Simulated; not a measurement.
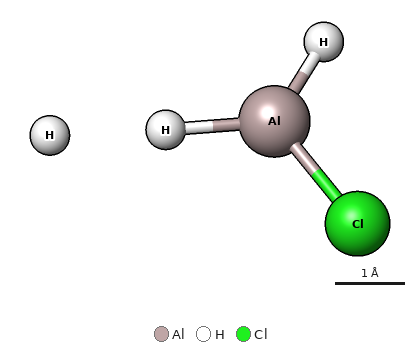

The structure as given in the input (ball-and-stick view, seen at a tilt). Sticks mark near contacts.

## Run report: AlH3Cl, molecular dynamics (part 1 of 3)

The run: molecular dynamics of AlH3Cl, multiplicity 2. Method and program: UKS PBE-D4/def2-SVP.

It belongs to a series of runs on one base structure; here: dynamics from the highest image of the converged band.

### The input
```yaml
crystal:
  periodic: [false, false, false]
  atoms:
    - { symbol: Al, position_ang: [-0.003724, 0.0, -0.069576] }
    - { symbol: H, position_ang: [0.041766, 0.0, 1.5446] }
    - { symbol: Cl, position_ang: [1.84489, 0.0, -1.10584] }
    - { symbol: H, position_ang: [-1.334329, 0.0, -0.943804] }
    - { symbol: H, position_ang: [0.031596, 0.0, 3.259622] }
magnetization:
  spin_polarized: true
  initial_magnetization: 1
basis:
  gaussian: { orbitals: def2-SVP }
hamiltonian:
  xc: pbe
  dispersion: d4
md:
  timestep: 0.5
  n_steps: 200
  ensemble: nve
  temperature: 300.0
  initial_velocities: maxwell_boltzmann
  seed: 2420
```

Launch command:
```bash
dft run input.yaml --threads 1 --pin off --max-ram 2048MiB --backend cpu --events-out ev --progress --plain --runs-dir out
```

### What the program printed
```
Engine: dft, aarch64-unknown-linux-gnu
Functional definition: PBE
  parameter kappa = 0.804
  parameter beta = 0.06672455060314922
  exchange = pbe_x(kappa = kappa, mu = beta*pi^2/3)
  correlation = pbe_c(beta = beta)
562 factors; their error is unknown
mean field evaluation 1: about -19150.9629 eV, gradient 1.1e1 eV
mean field evaluation 2: about -19151.2731 eV, gradient 1.0e1 eV
mean field evaluation 4: about -19151.8878 eV, gradient 4.1e-1 eV
mean field evaluation 8: about -19151.8612 eV, gradient 9.5e-3 eV
mean field -19151.86116651 eV, -703.8179162716 hartree, gradient 8.5e-5 eV, S^2 0.751825; 0 other end points of the search recorded, 0 dependent functions left out
the calculation of the forces begins
reference -19151.86120610 eV, -703.8179177264 hartree; 17, 16 occupied and 34, 35 virtual orbitals, 562 factors
md step     0: t =     0.00 fs  T =   300.0 K  F+E_penalty+E_count = -19151.92767306 eV  E_kin = 0.116334 eV  conserved = -19151.81133906 eV  (25 SCF iters)
these checks for a lower state are left out or cut short: starts, cluster_reference, orbital_swaps, neighbouring_geometries, increment
562 factors; their error is unknown
mean field evaluation 16: about -19151.8887 eV, gradient 2.7e-4 eV
mean field -19151.86050354 eV, -703.8178919078 hartree, gradient 7.3e-6 eV, S^2 0.751852; 0 other end points of the search recorded, 0 dependent functions left out
the calculation of the forces begins
reference -19151.86054317 eV, -703.8178933642 hartree; 17, 16 occupied and 34, 35 virtual orbitals, 562 factors
md step     1: t =     0.50 fs  T =   298.0 K  F+E_penalty+E_count = -19151.92688746 eV  E_kin = 0.115550 eV  conserved = -19151.81133760 eV  (29 SCF iters)
[... from here on the SCF iterations and repeated set-up lines of each step are left out, up to the last step ...]
md step     2: t =     1.00 fs  T =   292.0 K  F+E_penalty+E_count = -19151.92456298 eV  E_kin = 0.113234 eV  conserved = -19151.81132937 eV  (29 SCF iters)
md step     3: t =     1.50 fs  T =   282.4 K  F+E_penalty+E_count = -19151.92083205 eV  E_kin = 0.109517 eV  conserved = -19151.81131554 eV  (29 SCF iters)
md step     4: t =     2.00 fs  T =   269.8 K  F+E_penalty+E_count = -19151.91591631 eV  E_kin = 0.104619 eV  conserved = -19151.81129770 eV  (23 SCF iters)
md step     5: t =     2.50 fs  T =   254.8 K  F+E_penalty+E_count = -19151.91010166 eV  E_kin = 0.098824 eV  conserved = -19151.81127759 eV  (23 SCF iters)
md step     6: t =     3.00 fs  T =   238.4 K  F+E_penalty+E_count = -19151.90371038 eV  E_kin = 0.092453 eV  conserved = -19151.81125700 eV  (22 SCF iters)
md step     7: t =     3.50 fs  T =   221.4 K  F+E_penalty+E_count = -19151.89707306 eV  E_kin = 0.085836 eV  conserved = -19151.81123748 eV  (22 SCF iters)
md step     8: t =     4.00 fs  T =   204.5 K  F+E_penalty+E_count = -19151.89050301 eV  E_kin = 0.079283 eV  conserved = -19151.81122039 eV  (22 SCF iters)
md step     9: t =     4.50 fs  T =   188.4 K  F+E_penalty+E_count = -19151.88427436 eV  E_kin = 0.073067 eV  conserved = -19151.81120686 eV  (22 SCF iters)
md step    10: t =     5.00 fs  T =   173.8 K  F+E_penalty+E_count = -19151.87860472 eV  E_kin = 0.067407 eV  conserved = -19151.81119750 eV  (22 SCF iters)
md step    11: t =     5.50 fs  T =   161.0 K  F+E_penalty+E_count = -19151.87364376 eV  E_kin = 0.062451 eV  conserved = -19151.81119276 eV  (22 SCF iters)
md step    12: t =     6.00 fs  T =   150.3 K  F+E_penalty+E_count = -19151.86946686 eV  E_kin = 0.058274 eV  conserved = -19151.81119266 eV  (22 SCF iters)
md step    13: t =     6.50 fs  T =   141.5 K  F+E_penalty+E_count = -19151.86607482 eV  E_kin = 0.054878 eV  conserved = -19151.81119691 eV  (22 SCF iters)
md step    14: t =     7.00 fs  T =   134.6 K  F+E_penalty+E_count = -19151.86339930 eV  E_kin = 0.052194 eV  conserved = -19151.81120481 eV  (22 SCF iters)
md step    15: t =     7.50 fs  T =   129.2 K  F+E_penalty+E_count = -19151.86131425 eV  E_kin = 0.050099 eV  conserved = -19151.81121536 eV  (22 SCF iters)
md step    16: t =     8.00 fs  T =   124.9 K  F+E_penalty+E_count = -19151.85965267 eV  E_kin = 0.048426 eV  conserved = -19151.81122715 eV  (22 SCF iters)
md step    17: t =     8.50 fs  T =   121.2 K  F+E_penalty+E_count = -19151.85822857 eV  E_kin = 0.046990 eV  conserved = -19151.81123875 eV  (24 SCF iters)
md step    18: t =     9.00 fs  T =   117.6 K  F+E_penalty+E_count = -19151.85686174 eV  E_kin = 0.045613 eV  conserved = -19151.81124843 eV  (23 SCF iters)
md step    19: t =     9.50 fs  T =   113.9 K  F+E_penalty+E_count = -19151.85540431 eV  E_kin = 0.044150 eV  conserved = -19151.81125463 eV  (24 SCF iters)
md step    20: t =    10.00 fs  T =   109.6 K  F+E_penalty+E_count = -19151.85376527 eV  E_kin = 0.042509 eV  conserved = -19151.81125610 eV  (23 SCF iters)
md step    21: t =    10.50 fs  T =   104.9 K  F+E_penalty+E_count = -19151.85192968 eV  E_kin = 0.040678 eV  conserved = -19151.81125215 eV  (26 SCF iters)
md step    22: t =    11.00 fs  T =    99.9 K  F+E_penalty+E_count = -19151.84996873 eV  E_kin = 0.038726 eV  conserved = -19151.81124286 eV  (24 SCF iters)
md step    23: t =    11.50 fs  T =    94.9 K  F+E_penalty+E_count = -19151.84803764 eV  E_kin = 0.036809 eV  conserved = -19151.81122910 eV  (24 SCF iters)
md step    24: t =    12.00 fs  T =    90.6 K  F+E_penalty+E_count = -19151.84636026 eV  E_kin = 0.035147 eV  conserved = -19151.81121279 eV  (23 SCF iters)
md step    25: t =    12.50 fs  T =    87.7 K  F+E_penalty+E_count = -19151.84520008 eV  E_kin = 0.034004 eV  conserved = -19151.81119624 eV  (23 SCF iters)
md step    26: t =    13.00 fs  T =    86.8 K  F+E_penalty+E_count = -19151.84482295 eV  E_kin = 0.033641 eV  conserved = -19151.81118229 eV  (24 SCF iters)
md step    27: t =    13.50 fs  T =    88.4 K  F+E_penalty+E_count = -19151.84545468 eV  E_kin = 0.034282 eV  conserved = -19151.81117296 eV  (24 SCF iters)
md step    28: t =    14.00 fs  T =    93.0 K  F+E_penalty+E_count = -19151.84724440 eV  E_kin = 0.036074 eV  conserved = -19151.81117024 eV  (23 SCF iters)
md step    29: t =    14.50 fs  T =   100.7 K  F+E_penalty+E_count = -19151.85023591 eV  E_kin = 0.039061 eV  conserved = -19151.81117494 eV  (23 SCF iters)
md step    30: t =    15.00 fs  T =   111.3 K  F+E_penalty+E_count = -19151.85435510 eV  E_kin = 0.043168 eV  conserved = -19151.81118672 eV  (22 SCF iters)
md step    31: t =    15.50 fs  T =   124.3 K  F+E_penalty+E_count = -19151.85941442 eV  E_kin = 0.048210 eV  conserved = -19151.81120449 eV  (23 SCF iters)
md step    32: t =    16.00 fs  T =   139.0 K  F+E_penalty+E_count = -19151.86513221 eV  E_kin = 0.053906 eV  conserved = -19151.81122625 eV  (22 SCF iters)
md step    33: t =    16.50 fs  T =   154.5 K  F+E_penalty+E_count = -19151.87116421 eV  E_kin = 0.059915 eV  conserved = -19151.81124946 eV  (22 SCF iters)
md step    34: t =    17.00 fs  T =   169.9 K  F+E_penalty+E_count = -19151.87714164 eV  E_kin = 0.065870 eV  conserved = -19151.81127180 eV  (22 SCF iters)
md step    35: t =    17.50 fs  T =   184.2 K  F+E_penalty+E_count = -19151.88270922 eV  E_kin = 0.071418 eV  conserved = -19151.81129111 eV  (22 SCF iters)
md step    36: t =    18.00 fs  T =   196.6 K  F+E_penalty+E_count = -19151.88755943 eV  E_kin = 0.076254 eV  conserved = -19151.81130576 eV  (22 SCF iters)
md step    37: t =    18.50 fs  T =   206.7 K  F+E_penalty+E_count = -19151.89145882 eV  E_kin = 0.080144 eV  conserved = -19151.81131471 eV  (22 SCF iters)
md step    38: t =    19.00 fs  T =   213.9 K  F+E_penalty+E_count = -19151.89426449 eV  E_kin = 0.082947 eV  conserved = -19151.81131763 eV  (22 SCF iters)
md step    39: t =    19.50 fs  T =   218.2 K  F+E_penalty+E_count = -19151.89593017 eV  E_kin = 0.084615 eV  conserved = -19151.81131475 eV  (22 SCF iters)
md step    40: t =    20.00 fs  T =   219.7 K  F+E_penalty+E_count = -19151.89650225 eV  E_kin = 0.085195 eV  conserved = -19151.81130688 eV  (23 SCF iters)
md step    41: t =    20.50 fs  T =   218.7 K  F+E_penalty+E_count = -19151.89610728 eV  E_kin = 0.084812 eV  conserved = -19151.81129519 eV  (22 SCF iters)
md step    42: t =    21.00 fs  T =   215.7 K  F+E_penalty+E_count = -19151.89493307 eV  E_kin = 0.083652 eV  conserved = -19151.81128114 eV  (22 SCF iters)
md step    43: t =    21.50 fs  T =   211.3 K  F+E_penalty+E_count = -19151.89320550 eV  E_kin = 0.081939 eV  conserved = -19151.81126627 eV  (22 SCF iters)
md step    44: t =    22.00 fs  T =   206.1 K  F+E_penalty+E_count = -19151.89116375 eV  E_kin = 0.079912 eV  conserved = -19151.81125208 eV  (26 SCF iters)
md step    45: t =    22.50 fs  T =   200.6 K  F+E_penalty+E_count = -19151.88903617 eV  E_kin = 0.077796 eV  conserved = -19151.81123991 eV  (22 SCF iters)
md step    46: t =    23.00 fs  T =   195.4 K  F+E_penalty+E_count = -19151.88701872 eV  E_kin = 0.075788 eV  conserved = -19151.81123083 eV  (22 SCF iters)
md step    47: t =    23.50 fs  T =   190.9 K  F+E_penalty+E_count = -19151.88525769 eV  E_kin = 0.074032 eV  conserved = -19151.81122557 eV  (22 SCF iters)
md step    48: t =    24.00 fs  T =   187.3 K  F+E_penalty+E_count = -19151.88383806 eV  E_kin = 0.072614 eV  conserved = -19151.81122449 eV  (22 SCF iters)
md step    49: t =    24.50 fs  T =   184.5 K  F+E_penalty+E_count = -19151.88277788 eV  E_kin = 0.071550 eV  conserved = -19151.81122739 eV  (22 SCF iters)
md step    50: t =    25.00 fs  T =   182.6 K  F+E_penalty+E_count = -19151.88203036 eV  E_kin = 0.070796 eV  conserved = -19151.81123399 eV  (22 SCF iters)
md step    51: t =    25.50 fs  T =   181.2 K  F+E_penalty+E_count = -19151.88149150 eV  E_kin = 0.070248 eV  conserved = -19151.81124328 eV  (22 SCF iters)
md step    52: t =    26.00 fs  T =   179.9 K  F+E_penalty+E_count = -19151.88101571 eV  E_kin = 0.069762 eV  conserved = -19151.81125411 eV  (22 SCF iters)
md step    53: t =    26.50 fs  T =   178.4 K  F+E_penalty+E_count = -19151.88043554 eV  E_kin = 0.069171 eV  conserved = -19151.81126476 eV  (22 SCF iters)
md step    54: t =    27.00 fs  T =   176.2 K  F+E_penalty+E_count = -19151.87958640 eV  E_kin = 0.068313 eV  conserved = -19151.81127375 eV  (23 SCF iters)
md step    55: t =    27.50 fs  T =   172.9 K  F+E_penalty+E_count = -19151.87833128 eV  E_kin = 0.067052 eV  conserved = -19151.81127976 eV  (24 SCF iters)
md step    56: t =    28.00 fs  T =   168.4 K  F+E_penalty+E_count = -19151.87658324 eV  E_kin = 0.065302 eV  conserved = -19151.81128145 eV  (24 SCF iters)
md step    57: t =    28.50 fs  T =   162.6 K  F+E_penalty+E_count = -19151.87432333 eV  E_kin = 0.063045 eV  conserved = -19151.81127837 eV  (23 SCF iters)
md step    58: t =    29.00 fs  T =   155.6 K  F+E_penalty+E_count = -19151.87160864 eV  E_kin = 0.060338 eV  conserved = -19151.81127055 eV  (23 SCF iters)
md step    59: t =    29.50 fs  T =   147.8 K  F+E_penalty+E_count = -19151.86857080 eV  E_kin = 0.057312 eV  conserved = -19151.81125892 eV  (24 SCF iters)
md step    60: t =    30.00 fs  T =   139.7 K  F+E_penalty+E_count = -19151.86540323 eV  E_kin = 0.054158 eV  conserved = -19151.81124496 eV  (24 SCF iters)
md step    61: t =    30.50 fs  T =   131.8 K  F+E_penalty+E_count = -19151.86233931 eV  E_kin = 0.051109 eV  conserved = -19151.81122987 eV  (23 SCF iters)
md step    62: t =    31.00 fs  T =   124.8 K  F+E_penalty+E_count = -19151.85962750 eV  E_kin = 0.048412 eV  conserved = -19151.81121556 eV  (24 SCF iters)
md step    63: t =    31.50 fs  T =   119.4 K  F+E_penalty+E_count = -19151.85750351 eV  E_kin = 0.046300 eV  conserved = -19151.81120341 eV  (23 SCF iters)
md step    64: t =    32.00 fs  T =   116.0 K  F+E_penalty+E_count = -19151.85616695 eV  E_kin = 0.044972 eV  conserved = -19151.81119450 eV  (23 SCF iters)
md step    65: t =    32.50 fs  T =   114.9 K  F+E_penalty+E_count = -19151.85576342 eV  E_kin = 0.044574 eV  conserved = -19151.81118970 eV  (23 SCF iters)
md step    66: t =    33.00 fs  T =   116.5 K  F+E_penalty+E_count = -19151.85637261 eV  E_kin = 0.045183 eV  conserved = -19151.81118949 eV  (22 SCF iters)
md step    67: t =    33.50 fs  T =   120.7 K  F+E_penalty+E_count = -19151.85800146 eV  E_kin = 0.046808 eV  conserved = -19151.81119334 eV  (25 SCF iters)
md step    68: t =    34.00 fs  T =   127.3 K  F+E_penalty+E_count = -19151.86058502 eV  E_kin = 0.049383 eV  conserved = -19151.81120172 eV  (22 SCF iters)
md step    69: t =    34.50 fs  T =   136.1 K  F+E_penalty+E_count = -19151.86398766 eV  E_kin = 0.052774 eV  conserved = -19151.81121389 eV  (22 SCF iters)
md step    70: t =    35.00 fs  T =   146.4 K  F+E_penalty+E_count = -19151.86801278 eV  E_kin = 0.056784 eV  conserved = -19151.81122891 eV  (22 SCF iters)
md step    71: t =    35.50 fs  T =   157.7 K  F+E_penalty+E_count = -19151.87241754 eV  E_kin = 0.061172 eV  conserved = -19151.81124547 eV  (22 SCF iters)
md step    72: t =    36.00 fs  T =   169.4 K  F+E_penalty+E_count = -19151.87693414 eV  E_kin = 0.065672 eV  conserved = -19151.81126204 eV  (22 SCF iters)
md step    73: t =    36.50 fs  T =   180.6 K  F+E_penalty+E_count = -19151.88129577 eV  E_kin = 0.070019 eV  conserved = -19151.81127658 eV  (22 SCF iters)
md step    74: t =    37.00 fs  T =   190.8 K  F+E_penalty+E_count = -19151.88526590 eV  E_kin = 0.073978 eV  conserved = -19151.81128785 eV  (22 SCF iters)
md step    75: t =    37.50 fs  T =   199.5 K  F+E_penalty+E_count = -19151.88866293 eV  E_kin = 0.077368 eV  conserved = -19151.81129453 eV  (22 SCF iters)
md step    76: t =    38.00 fs  T =   206.5 K  F+E_penalty+E_count = -19151.89137950 eV  E_kin = 0.080084 eV  conserved = -19151.81129592 eV  (20 SCF iters)
md step    77: t =    38.50 fs  T =   211.7 K  F+E_penalty+E_count = -19151.89339130 eV  E_kin = 0.082099 eV  conserved = -19151.81129233 eV  (21 SCF iters)
md step    78: t =    39.00 fs  T =   215.2 K  F+E_penalty+E_count = -19151.89475339 eV  E_kin = 0.083469 eV  conserved = -19151.81128453 eV  (21 SCF iters)
md step    79: t =    39.50 fs  T =   217.4 K  F+E_penalty+E_count = -19151.89558682 eV  E_kin = 0.084313 eV  conserved = -19151.81127408 eV  (21 SCF iters)
md step    80: t =    40.00 fs  T =   218.7 K  F+E_penalty+E_count = -19151.89605584 eV  E_kin = 0.084793 eV  conserved = -19151.81126262 eV  (21 SCF iters)
md step    81: t =    40.50 fs  T =   219.4 K  F+E_penalty+E_count = -19151.89634154 eV  E_kin = 0.085090 eV  conserved = -19151.81125187 eV  (22 SCF iters)
md step    82: t =    41.00 fs  T =   220.2 K  F+E_penalty+E_count = -19151.89661438 eV  E_kin = 0.085371 eV  conserved = -19151.81124334 eV  (22 SCF iters)
md step    83: t =    41.50 fs  T =   221.2 K  F+E_penalty+E_count = -19151.89700974 eV  E_kin = 0.085772 eV  conserved = -19151.81123822 eV  (22 SCF iters)
md step    84: t =    42.00 fs  T =   222.7 K  F+E_penalty+E_count = -19151.89760917 eV  E_kin = 0.086372 eV  conserved = -19151.81123720 eV  (22 SCF iters)
md step    85: t =    42.50 fs  T =   224.8 K  F+E_penalty+E_count = -19151.89842916 eV  E_kin = 0.087189 eV  conserved = -19151.81124044 eV  (22 SCF iters)
md step    86: t =    43.00 fs  T =   227.4 K  F+E_penalty+E_count = -19151.89941851 eV  E_kin = 0.088171 eV  conserved = -19151.81124758 eV  (22 SCF iters)
md step    87: t =    43.50 fs  T =   230.0 K  F+E_penalty+E_count = -19151.90046405 eV  E_kin = 0.089206 eV  conserved = -19151.81125775 eV  (22 SCF iters)
md step    88: t =    44.00 fs  T =   232.4 K  F+E_penalty+E_count = -19151.90140424 eV  E_kin = 0.090135 eV  conserved = -19151.81126972 eV  (22 SCF iters)
md step    89: t =    44.50 fs  T =   234.1 K  F+E_penalty+E_count = -19151.90204874 eV  E_kin = 0.090767 eV  conserved = -19151.81128190 eV  (22 SCF iters)
md step    90: t =    45.00 fs  T =   234.4 K  F+E_penalty+E_count = -19151.90220253 eV  E_kin = 0.090910 eV  conserved = -19151.81129295 eV  (25 SCF iters)
md step    91: t =    45.50 fs  T =   233.1 K  F+E_penalty+E_count = -19151.90169004 eV  E_kin = 0.090389 eV  conserved = -19151.81130132 eV  (22 SCF iters)
md step    92: t =    46.00 fs  T =   229.7 K  F+E_penalty+E_count = -19151.90037862 eV  E_kin = 0.089073 eV  conserved = -19151.81130586 eV  (23 SCF iters)
```

Time and hardware: the PBE-D4/def2-SVP dynamics run behind this (5 atoms in its input) took 4.2 min of wall time on one thread of Arm Neoverse V2, with a peak memory of 0.1 GiB. The host was shared, and the program was a development build.
